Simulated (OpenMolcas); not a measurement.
# [SiH3]+ (SMILES [SiH3+]), step by step

Wanted: the energy (HF/3-21G), then a single-point energy (CASSCF(2,2)/3-21G), then the energy (CASPT2(2,2)/3-21G), then a single-point energy (NEVPT2(2,2)/3-21G), then the energy (MRCI(2,2)/3-21G) of [SiH3]+. 

The results are computed with OpenMolcas 26.06.

## 1. Starting point

The species is [SiH3]+ (4 atoms), meant as a singlet with charge +1. SMILES: `[SiH3+]`. The coordinates come from a PBE0-D4/def2-TZVP relaxation.

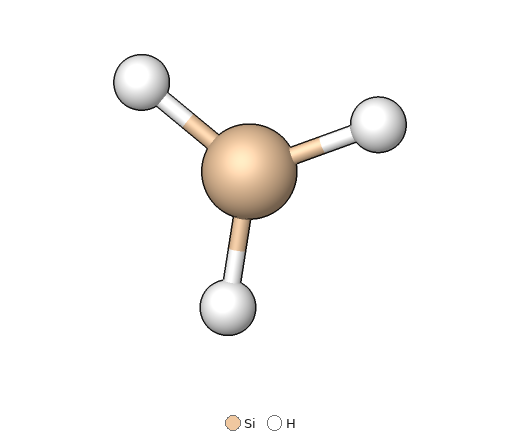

Viewed from a chosen angle; silicon light orange, hydrogen white.

## 2. A single-point energy at HF/3-21G (run 1)

Input file step1.inp:

```
&GATEWAY
 BasLib=$CurrDir
 Coord
 4
 bohr
 Si     0.00000000     0.00000000     0.00000000
 H      1.29805288     1.27632102     2.10326518
 H     -0.22374357    -2.77260617    -0.01870829
 H     -1.07430930     1.49609617    -2.08455689
 Basis=3-21G
 Group=NoSym

&SEWARD

&SCF
 Charge=1
 PrOrbitals=1 1
```

The basis set 3-21G is read from a file made from the Basis Set Exchange's data (not shown).

Command:

```bash
export MOLCAS_MEM=1860
pymolcas step1.inp > step1.log
```

Output:

```text
--- Start Module: gateway ---
[...]
--- Stop Module: gateway /rc=_RC_ALL_IS_WELL_ ---
--- Start Module: seward ---
[...]
      Basis functions           19
--- Stop Module: seward /rc=_RC_ALL_IS_WELL_ ---
--- Start Module: scf ---
[...]
       Convergence after   9 Iterations
[...]
::    Total SCF energy                               -288.7982690923
[...]
      Total spin, S                                     0.0000000000
[...]
      Total electronic charge=   16.000000
      Total            charge=    1.000000
[...]
      Dipole Moment (debye):
      Origin of the operator (angstrom)=    0.0000   -0.0000    0.0000
                   X= -5.2254E-06               Y=  1.2009E-04               Z= -1.2128E-05           Total=  1.2081E-04
      Center of Charge (angstrom)
[...]
--- Stop Module: scf /rc=_RC_ALL_IS_WELL_ ---
[...]
```

It took 1.6 s on 1 thread of Arm Neoverse V1, shared host; peak memory 0.37 GiB.

## 3. A single-point energy at CASSCF(2,2)/3-21G (run 2)

Input file step2.input:

```
&GATEWAY
BasLib = $CurrDir
Coord
4
bohr
Si     0.00000000     0.00000000     0.00000000
H      1.29805288     1.27632102     2.10326518
H     -0.22374357    -2.77260617    -0.01870829
H     -1.07430930     1.49609617    -2.08455689
Basis = 3-21G
Group = NoSym
&SEWARD
&RASSCF
FileOrb = $CurrDir/step1.ScfOrb
Spin = 1
Nactel = 2 0 0
Inactive = 7
Ras2 = 2
OrbListing = Nothing
```

The basis set 3-21G is read from a file made from the Basis Set Exchange's data (not shown).

Command:

```bash
export MOLCAS_MEM=1860
pymolcas step2.input > step2.log
```

Output:

```text
--- Start Module: gateway ---
[...]
--- Stop Module: gateway /rc=_RC_ALL_IS_WELL_ ---
--- Start Module: seward ---
[...]
      Basis functions           19
--- Stop Module: seward /rc=_RC_ALL_IS_WELL_ ---
--- Start Module: rasscf ---
[...]
      Number of active orbitals                  2
[...]
      Spin quantum number                      0.0
[...]
      Active orbitals                            2
[...]
      Number of CSFs                             3
[...]
      Number of root(s) required                 1
[...]
      Convergence after 73 iterations
[...]
      printout of CI-coefficients larger than  0.05 for root  1
      energy=    -288.814283
      conf/sym  11     Coeff  Weight
             1  20   0.99388 0.98780
             3  02  -0.11048 0.01220
      Natural orbitals and occupation numbers for root  1
      sym 1:   1.975590   0.024410
      ************************************************************************************************************************
      *                                                    Final results                                                     *
[...]
::    RASSCF root number  1 Total energy:   -288.81428273
[...]
      Total electronic charge=   16.000000
      Total            charge=    1.000000
[...]
      Dipole Moment (debye):
      Origin of the operator (angstrom)=    0.0000   -0.0000    0.0000
                   X= -1.9079E-02               Y=  2.6690E-02               Z= -3.7034E-02           Total=  4.9476E-02
      Center of Charge (angstrom)
[...]
--- Stop Module: rasscf /rc=_RC_ALL_IS_WELL_ ---
[...]
```

Wall time 3.3 s (1 thread of Arm Neoverse V1, shared host); peak memory 0.37 GiB.

## 4. A single-point energy at CASPT2(2,2)/3-21G (run 3)

Input file step3.inp:

```
&gateway
  baslib=$CurrDir
  coord
  4
  bohr
  Si     0.00000000     0.00000000     0.00000000
  H      1.29805288     1.27632102     2.10326518
  H     -0.22374357    -2.77260617    -0.01870829
  H     -1.07430930     1.49609617    -2.08455689
  basis=3-21G
  group=NoSym

&seward

&rasscf
  fileorb=$CurrDir/step2.RasOrb
  spin=1
  nactel=2 0 0
  inactive=7
  ras2=2
  orblisting=Nothing

&caspt2
  imaginary=0.1
  frozen=5
```

The basis set 3-21G is read from a file made from the Basis Set Exchange's data (not shown).

Command:

```bash
export MOLCAS_MEM=1860
pymolcas step3.inp > step3.log
```

Output:

```text
--- Start Module: gateway ---
[...]
--- Stop Module: gateway /rc=_RC_ALL_IS_WELL_ ---
[...]
      Basis functions           19
[...]
--- Start Module: rasscf ---
[...]
      Number of active orbitals                  2
[...]
      Spin quantum number                      0.0
[...]
      Active orbitals                            2
[...]
      Number of CSFs                             3
[...]
      Number of root(s) required                 1
[...]
      Convergence after  4 iterations
[...]
      printout of CI-coefficients larger than  0.05 for root  1
      energy=    -288.814283
      conf/sym  11     Coeff  Weight
             1  20   0.99388 0.98780
             3  02  -0.11047 0.01220
      Natural orbitals and occupation numbers for root  1
      sym 1:   1.975591   0.024409
      ************************************************************************************************************************
      *                                                    Final results                                                     *
[...]
::    RASSCF root number  1 Total energy:   -288.81428273
[...]
      Total electronic charge=   16.000000
      Total            charge=    1.000000
[...]
      Dipole Moment (debye):
      Origin of the operator (angstrom)=    0.0000   -0.0000    0.0000
                   X= -1.9084E-02               Y=  2.6685E-02               Z= -3.7034E-02           Total=  4.9475E-02
      Center of Charge (angstrom)
[...]
--- Stop Module: rasscf /rc=_RC_ALL_IS_WELL_ ---
--- Start Module: caspt2 ---
[...]
 ###    WARNING: User changed nr of frozen orbitals.                         ###
 ###############################################################################
[...]
      E2 (Variational):          -0.0371243369
      Total energy:            -288.8514070704
[...]
      Reference weight:           0.98227
[...]
::    CASPT2 Root  1     Total energy:   -288.85140707
[...]
--- Stop Module: caspt2 /rc=_RC_ALL_IS_WELL_ ---
[...]
```

It took 1.7 s on 1 thread of Arm Neoverse V1, shared host; peak memory 0.37 GiB.

## 5. A single-point energy at NEVPT2(2,2)/3-21G (run 4)

Input file step4.input:

```
* H3Si NEVPT2

&GATEWAY
  BasLib=$CurrDir
  Coord
  4
  bohr
  Si     0.00000000     0.00000000     0.00000000
  H      1.29805288     1.27632102     2.10326518
  H     -0.22374357    -2.77260617    -0.01870829
  H     -1.07430930     1.49609617    -2.08455689
  Basis=3-21G
  Group=NoSym

&SEWARD

&RASSCF
  FileOrb=$CurrDir/step2.RasOrb
  Spin=1
  Nactel=2 0 0
  Inactive=7
  Ras2=2
  OrbListing=Nothing

&CASPT2
  SC-NEVPT2
  Frozen=5
```

The basis set 3-21G is read from a file made from the Basis Set Exchange's data (not shown).

Command:

```bash
export MOLCAS_MEM=1860
pymolcas step4.input > step4.log
```

Output:

```text
--- Start Module: gateway ---
[...]
--- Stop Module: gateway /rc=_RC_ALL_IS_WELL_ ---
[...]
      Basis functions           19
[...]
--- Start Module: rasscf ---
[...]
      Number of active orbitals                  2
[...]
      Spin quantum number                      0.0
[...]
      Active orbitals                            2
[...]
      Number of CSFs                             3
[...]
      Number of root(s) required                 1
[...]
      Convergence after  4 iterations
[...]
      printout of CI-coefficients larger than  0.05 for root  1
      energy=    -288.814283
      conf/sym  11     Coeff  Weight
             1  20   0.99388 0.98780
             3  02  -0.11047 0.01220
      Natural orbitals and occupation numbers for root  1
      sym 1:   1.975591   0.024409
      ************************************************************************************************************************
      *                                                    Final results                                                     *
[...]
::    RASSCF root number  1 Total energy:   -288.81428273
[...]
      Total electronic charge=   16.000000
      Total            charge=    1.000000
[...]
      Dipole Moment (debye):
      Origin of the operator (angstrom)=    0.0000   -0.0000    0.0000
                   X= -1.9084E-02               Y=  2.6685E-02               Z= -3.7034E-02           Total=  4.9475E-02
      Center of Charge (angstrom)
[...]
--- Stop Module: rasscf /rc=_RC_ALL_IS_WELL_ ---
--- Start Module: caspt2 ---
[...]
 ###    WARNING: User changed nr of frozen orbitals.                         ###
 ###############################################################################
[...]
      E2 (Variational):          -0.0359592574
[...]
      E2 (Variational):          -0.0359477013
      Total energy:            -288.8502304349
[...]
      Reference weight:           0.98325
[...]
::    SC-NEVPT2 Root  1     Total energy:   -288.85023043
[...]
--- Stop Module: caspt2 /rc=_RC_ALL_IS_WELL_ ---
[...]
```

Run time: 1.7 s. Hardware: 1 thread of Arm Neoverse V1, shared host; peak memory 0.37 GiB.

## 6. The energy at MRCI(2,2)/3-21G (run 5)

Input file step5.input:

```
* H3Si MRCI
>>> EXPORT MOLCAS_PRINT=2
&GATEWAY
BASLIB=$CurrDir
COORD
4
bohr
Si     0.00000000     0.00000000     0.00000000
H      1.29805288     1.27632102     2.10326518
H     -0.22374357    -2.77260617    -0.01870829
H     -1.07430930     1.49609617    -2.08455689
BASIS=3-21G
GROUP=NoSym
&SEWARD
&RASSCF
FILEORB=$CurrDir/step2.RasOrb
SPIN=1
NACTEL=2 0 0
INACTIVE=7
RAS2=2
ORBLISTING=Nothing
&MOTRA
LUMORB
FROZEN=5
&GUGA
ELECTRONS=6
SPIN=1
INACTIVE=2
ACTIVE=2
CIALL=1
&MRCI
SDCI
```

The basis set 3-21G is read from a file made from the Basis Set Exchange's data (not shown).

Command:

```bash
export MOLCAS_MEM=1860
pymolcas step5.input > step5.log
```

Output:

```text
--- Start Module: gateway ---
[...]
--- Stop Module: gateway /rc=_RC_ALL_IS_WELL_ ---
[...]
      Basis functions           19
[...]
      Number of active orbitals                  2
[...]
      Spin quantum number                      0.0
[...]
      Active orbitals                            2
[...]
      Number of CSFs                             3
[...]
      Number of root(s) required                 1
[...]
      Convergence after  4 iterations
[...]
      printout of CI-coefficients larger than  0.05 for root  1
      energy=    -288.814283
      conf/sym  11     Coeff  Weight
             1  20   0.99388 0.98780
             3  02  -0.11047 0.01220
      Natural orbitals and occupation numbers for root  1
      sym 1:   1.975591   0.024409
      ************************************************************************************************************************
      *                                                    Final results                                                     *
[...]
::    RASSCF root number  1 Total energy:   -288.81428273
[...]
      Dipole Moment (debye):
      Origin of the operator (angstrom)=    0.0000   -0.0000    0.0000
                   X= -1.9084E-02               Y=  2.6685E-02               Z= -3.7034E-02           Total=  4.9475E-02
      Center of Charge (angstrom)
[...]
      *** WARNING: Default frozen orbitals is overwritten by user input.
      *** Default values:   2
[...]
--- Start Module: guga ---
[...]
--- Stop Module: guga /rc=_RC_ALL_IS_WELL_ ---
--- Start Module: mrci ---
[...]
       (But an ACPF correction will be computed)
       USE THE DEFAULT ACPF G-VALUE GFAC=  0.33333333333333331
[...]
                      CI ENERGY:  -288.86488246
[...]
                ACPF CORRECTION:    -0.00119795
[...]
      Total electronic charge=   16.000000
      Total            charge=    1.000000
[...]
     ACPF CORRECTION:     -0.00119795
[...]
  CI State   1     Total energy:   -288.86488246     QDav:     -0.00181844     QACPF:     -0.00119795
[...]
--- Stop Module: mrci /rc=_RC_ALL_IS_WELL_ ---
[...]
```

It took 2 s on 1 thread of Arm Neoverse V1, shared host; peak memory 0.37 GiB.

## 7. Results

| quantity | value |
| --- | --- |
| run 1, HF/3-21G: total energy | -288.79827 Eh |
| run 1, HF/3-21G: HOMO energy | -21.03 eV |
| run 1, HF/3-21G: LUMO energy | -6.93 eV |
| run 1, HF/3-21G: HOMO–LUMO gap | 14.11 eV |
| run 2, CASSCF(2,2)/3-21G: total energy | -288.81428 Eh |
| run 3, CASPT2(2,2)/3-21G: total energy | -288.85141 Eh |
| run 4, NEVPT2(2,2)/3-21G: total energy | -288.85023 Eh |
| run 5, MRCI(2,2)/3-21G: total energy | -288.86488 Eh |

Mulliken charges (run 2, CASSCF(2,2)/3-21G) run from -0.05 on H2 to +1.14 on Si1; they depend strongly on the basis. Mulliken charges (run 3, CASPT2(2,2)/3-21G) of the CASSCF density run from -0.05 on H2 to +1.14 on Si1; they depend strongly on the basis. Mulliken charges (run 4, NEVPT2(2,2)/3-21G) of the CASSCF density run from -0.05 on H2 to +1.14 on Si1; they depend strongly on the basis.
